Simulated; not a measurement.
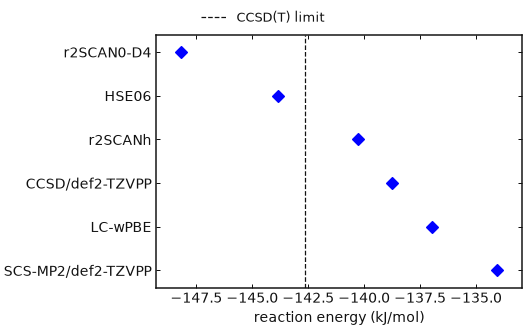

Electronic reaction energy of CdHOCl ([OH][Cd][Cl]) + HBr (Br) → CdBrCl ([Cl][Cd][Br]) + H₂O (O) (SMILES in brackets) at several levels (functionals in def2-TZVPP unless a basis is named), isolated molecules at PBE0-D4 triple-zeta geometries, minima by their frequencies, no zero-point or thermal terms. The line is frozen-core CCSD(T) at the basis limit (MP2 extrapolated from triple and quadruple zeta, plus CCSD(T) less MP2 in a smaller set). No dispersion term is added to HSE06, r2SCANh and LC-wPBE. The distance of CCSD/def2-TZVPP and SCS-MP2/def2-TZVPP to the limit includes basis error. Core potentials past Kr. The limit lies 8.1 kJ/mol from CCSD(T)/def2-TZVPP, so the line itself is uncertain by a part of that.

Q: What do zero-point energy and temperature add?

A: Zero-point change 9.9 kJ/mol; at 298.15 K and 1 bar the CCSD(T) limit plus thermal terms gives an enthalpy of reaction of −131.7 and a free energy of −130.2 kJ/mol (harmonic PBE0-D4 modes, ideal gas).

Q: Give the values.

A:
| level | kJ/mol | less CCSD(T) limit |
| --- | --- | --- |
| r2SCAN0-D4 | −148.2 | −5.5 |
| HSE06 | −143.8 | −1.2 |
| r2SCANh | −140.3 | 2.4 |
| CCSD/def2-TZVPP | −138.7 | 3.9 |
| LC-wPBE | −137.0 | 5.7 |
| SCS-MP2/def2-TZVPP | −134.1 | 8.6 |
| CCSD(T) limit | −142.7 | 0.0 |

Known limits of this run: no scalar relativity up to krypton; outer-core shells are correlated without core-valence functions, which makes the correlated values less sure.
